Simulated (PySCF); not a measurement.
## BSi2N2H7: core-level calculation

- system: BSi2N2H7, SMILES BN1[SiH2]N[SiH2]1
- method: delta-SCF UKS PBE0, pcX-2 on the ionised atom, pcseg-1 elsewhere, spin-free X2C (PySCF 2.14.0)

Figures and captions count atoms from 1; the log counts them from 0 in places.

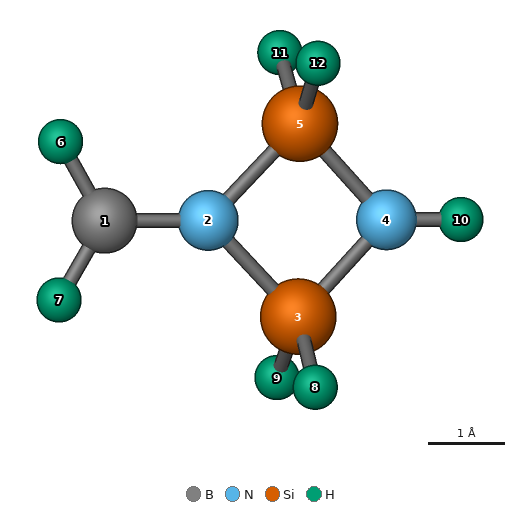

Figure 1. The structure (ball-and-stick view, seen at a tilt; atoms are numbered from 1 in the order of the input). Bond lengths as drawn: B–H 1.21 Å, B–N 1.40 Å, H–N 1.01 Å, H–Si 1.49 Å and N–Si 1.75 to 1.78 Å.

Input file:
```
{"job": {"kind": "xps", "xc": "PBE0"}, "charge": 0, "multiplicity": 1}
B     -1.249773    -0.613420     1.113725
N     -0.208027    -0.042833     0.369032
Si    -0.019012     1.488166    -0.512593
N      1.595180     0.947820    -0.897695
Si     1.438884    -0.566770    -0.044713
H     -1.102667    -1.704300     1.625904
H     -2.298462    -0.015924     1.244943
H     -0.946734     1.648531    -1.672327
H     -0.121685     2.707319     0.343635
H      2.350790     1.364126    -1.422930
H      2.336169    -0.751604     1.134816
H      1.501427    -1.801077    -0.883317
```

The first line tells a small driver script what to run in PySCF; the rest is the geometry in Å.

Launched with:
```bash
OMP_NUM_THREADS=1 python <driver script> task.json out
```

The program's output:
```
ground state, core basis on atom 0 (B), 144 functions
  cycle   1  E = -718.30131138  |g| = 4.97e-01
  cycle   2  E = -718.24302676  |g| = 7.09e-01
  cycle   3  E = -718.35625800  |g| = 7.13e-02
  cycle   4  E = -718.35748728  |g| = 2.55e-02
  cycle   5  E = -718.35765231  |g| = 7.18e-03
  cycle   6  E = -718.35766323  |g| = 2.72e-03
  cycle   7  E = -718.35766322  |g| = 1.14e-04
  E(ground) = -718.35785829 Eh
hole in B 1s of atom 0
  cycle   1  E = -710.76723582  |g| = 1.16e+00
  cycle   2  E = -709.04326859  |g| = 1.80e+00
  cycle   3  E = -710.89537303  |g| = 7.47e-01
[... 47 cycles left out ...]
  cycle   4  E = -718.37826479  |g| = 2.49e-03
  cycle   5  E = -718.37826701  |g| = 4.30e-04
  E(ground) = -718.37835191 Eh
hole in N 1s of atom 3
  cycle   1  E = -702.82841525  |g| = 1.88e+00
  cycle   2  E = -702.42813313  |g| = 1.92e+00
  cycle   3  E = -703.51470486  |g| = 2.81e-01
  cycle   4  E = -703.53837857  |g| = 9.82e-02
  cycle   5  E = -703.54209539  |g| = 3.87e-02
  cycle   6  E = -703.54272926  |g| = 5.58e-03
  cycle   7  E = -703.54274647  |g| = 1.79e-03
  cycle   8  E = -703.54274988  |g| = 4.50e-04
  E(ion) = -703.54277005 Eh   <S^2> = 0.7608   hole on atom = 1.000   binding energy = 403.697 eV
```

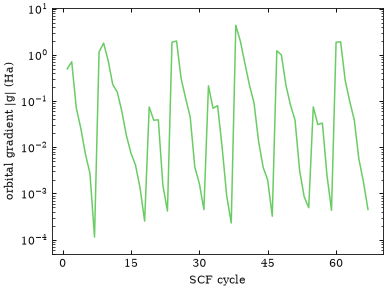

Figure 2. Convergence of the self-consistent field: orbital gradient |g| against the SCF cycle. All cycles printed in the log are drawn one after another.

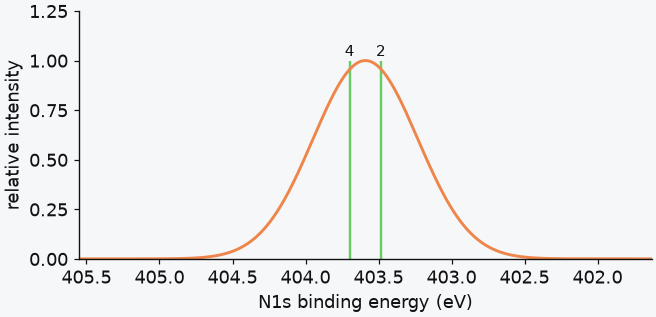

Figure 3. N1s binding energies by ΔSCF of the atoms computed, labelled by atom number, with a Gaussian envelope of 0.8 eV full width. They run from 403.48 eV (atom 2) to 403.70 eV (atom 4).

Results in brief:

- outcome: converged
- hardware: 1 CPU thread, shared host
- wall time: 37 s
- peak memory: 0.65 GiB

Hardware: one thread of Arm Neoverse V1. The machine was shared with other jobs.
